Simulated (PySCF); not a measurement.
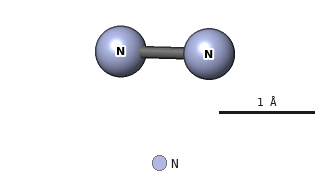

Fig. 1: The input geometry (ball-and-stick view, seen at a tilt). Bond lengths as drawn: N–N 1.09 Å.

**Run report: N2, excited-state calculation**

System: N2, SMILES N#N.
Method: EOM-CCSD/def2-TZVP, RHF (PySCF 2.14.0).

The geometry comes from this level: PBE0-D4/def2-TZVP.

Input file (calc.py):
```python
import numpy
from pyscf import gto, scf, cc

molecule = gto.M(
    atom='''
N      0.879668    -0.284026     0.453156
N     -0.879668     0.284026    -0.453156
''',
    verbose=3,
    basis='def2-tzvp',
    unit='bohr',
    max_memory=1860,
    spin=0,
)

mf = scf.RHF(molecule)
mf.conv_tol = 1e-10
mf.kernel()
if not mf.converged:
    mf = mf.newton().run(mf.mo_coeff, mf.mo_occ)

mycc = cc.CCSD(mf, frozen=2)
mycc.kernel()
etot = mycc.e_tot
print(f'total energy: {etot:.8f} hartree')

e, vec = mycc.eomee_ccsd_singlet(nroots=3)
roots = numpy.atleast_1d(e) * 27.211386
print('EOM-EE-CCSD roots (eV)')
for i, w in enumerate(roots, 1):
    print('%3d %10.4f' % (i, w))
```

Hardware: 1 thread of Arm Neoverse V1, 24 GiB of memory available, shared host.

Command:
```bash
OMP_NUM_THREADS=1 python calc.py
```

What the program printed:
```
converged SCF energy = -108.989564280687
E(CCSD) = -109.3589001698035  E_corr = -0.3693358891159937
total energy: -109.35890017 hartree
EOM-EE-CCSD roots (eV)
  1     9.6103
  2     9.6103
  3    10.2686
```

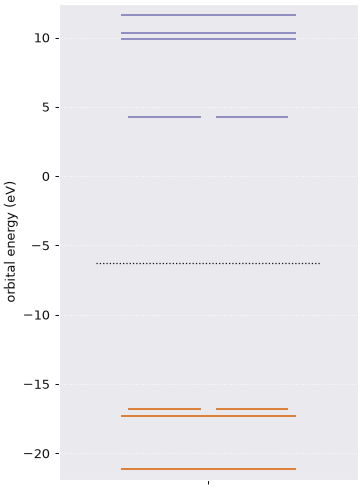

Fig. 2: Orbital energies near the frontier (SCF reference); the dotted line parts filled from empty levels, and levels within 0.02 eV of each other stand side by side. Highest filled −16.80 eV, lowest empty 4.29 eV, 21.09 eV apart.

Results in brief:

- outcome: converged
- total energy: −109.358900 hartree
- SCF energy: −108.989564 hartree
- correlation energy: −0.369336 hartree
- basis functions: 62
- T1 diagnostic: 0.013
- HOMO of the SCF reference: −16.80 eV
- LUMO of the SCF reference: 4.29 eV
- wall time: 6.9 s
- peak memory: 0.2 GiB
